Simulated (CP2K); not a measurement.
Consider fluorosilane at its PBE geometry (Å).

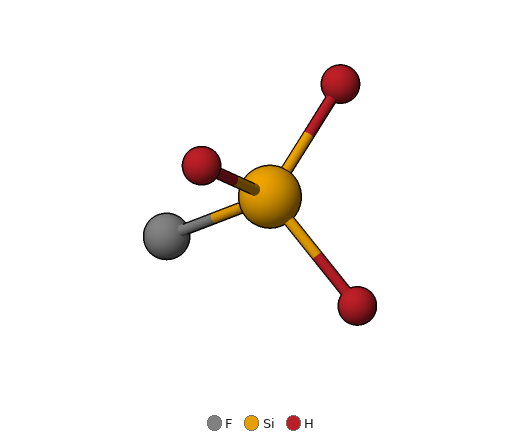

The molecule (fluorine grey, silicon orange, hydrogen red).

```xyz
5

F     1.5459   -0.0330   -0.2516
Si   -0.0426    0.0010    0.0073
H    -0.5128    1.3992   -0.1753
H    -0.2999   -0.4619    1.3962
H    -0.6905   -0.9055   -0.9766
```

Method: CP2K XAS_TDP, all-electron GAPW, PBEh(45%), aug-pc-2, TDA, ZORA, spin–orbit coupling.

**Question.** Where do the Si L₂,₃-edge lines lie, and how strong are they?

Leading lines: Si2 102.40 eV. The leading line of an atom is its first one with 35 % of the strongest within 2.5 eV of its lowest line over the strength cut. 

The first six lines of each atom computed with a strength over 0.0003:

| atom | energy (eV) | states | strength, one atom |
| --- | --- | --- | --- |
| Si2 (bonded to F and 3 H) | 100.44 | 3 | 0.0003 |
|  | 100.60 | 2 | 0.0055 |
|  | 100.76 | 1 | 0.0018 |
|  | 101.15 | 2 | 0.0059 |
|  | 101.39 | 1 | 0.0051 |
|  | 102.31 | 1 | 0.0006 |

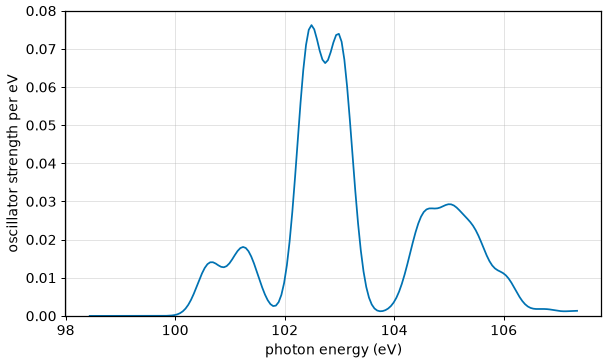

All atoms added, broadened by 0.5 eV.

Lines are vertical, at one geometry, with no vibrational structure. Without a correction of the core level, line positions, and the gaps between valence and Rydberg lines, follow the share of exact exchange. Rydberg lines, and the discretised continuum above threshold, depend on the basis and the box.

Run time: 2.2 min on 2 threads of Arm Neoverse V1, shared host (CP2K, core-level spectrum, PBEh(45%), all-electron, FH3Si, 5 atoms, basis aug-pc-2).

[Banner, clock and machine lines of the logs are left out without a mark of their own.]

[Logs are printed without paths, hosts, clocks, repeated set-up lines and the standing remarks that a program may print on its own settings, such as how far it seeks lower states.]

[Hosts, paths, dates, database ids (printed as entryN), source tags and the programs' standing remarks are cut or masked in the printed files.]
